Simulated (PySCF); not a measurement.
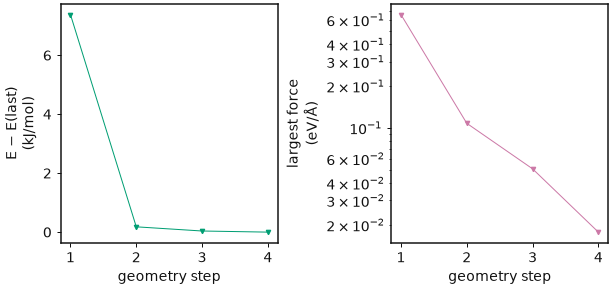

History of a geometry optimisation. triethylborane (SMILES CCB(CC)CC); PBE0-D3(BJ)/def2-SVP, geometry optimisation in PySCF 2.14.0, density fitting.

The optimisation met its thresholds at geometry 4, counting the start as the first. The energy fell by about 7.4 kJ/mol from the first step to the last. The largest force goes from about 0.66 eV/Å at the start to 0.018 eV/Å at the end.

Cost: the PBE0-D3(BJ)/def2-SVP geometry optimisation behind this (22 atoms in its input) needed 51 s (wall time) on one thread (processor not recorded).
